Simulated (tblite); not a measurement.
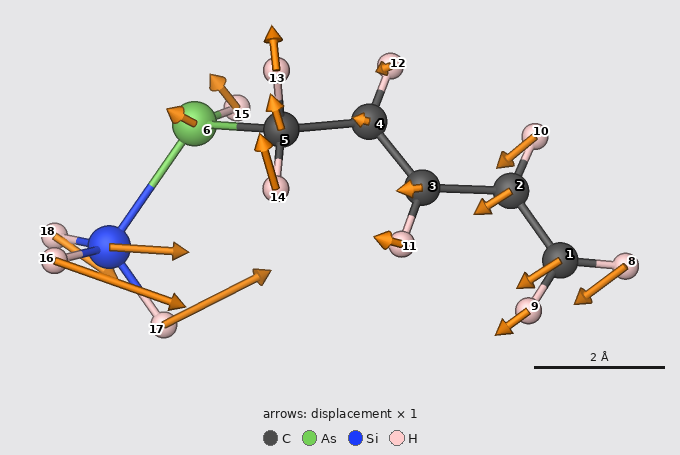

A relaxation of C5H11AsSi. The starting structure is drawn; orange arrows show the displacements, at their true length. The two geometries are superimposed by the best rigid fit.

Style: ball-and-stick. Shown face on.

Method: GFN2-xTB geometry optimisation, gas phase in tblite 0.8.0. 

Question: Which element moves most?

Answer: Hydrogen: up to 2.16 Å, against 1.25 Å for silicon.

Question: What did the optimiser do to the structure, and how much energy did it gain?

Answer: The energy falls by 23.4 kcal/mol in 221 geometry steps. An H atom moves most after the best rigid fit: 2.16 Å. By element the largest moves are H 2.16 Å, Si 1.25 Å, C 0.83 Å, As 0.62 Å. Near-neighbour distances that change, for instance: As–C 1.955 → 2.011 Å, As–H 1.553 → 1.508 Å, C–H 1.123 → 1.095 Å, C–C 1.470 → 1.442 Å. Among the angles between lasting bonds that change: C–As–H 111.7° → 94.8°, C–As–Si 113.6° → 98.2°, Si–As–H 107.8° → 93.0°.

Run time: the GFN2-xTB geometry optimisation behind this (18 atoms in its input) took 3.1 s of wall time on one thread of Arm Neoverse N1, with a peak memory of 0.18 GiB. The host was shared with other jobs.
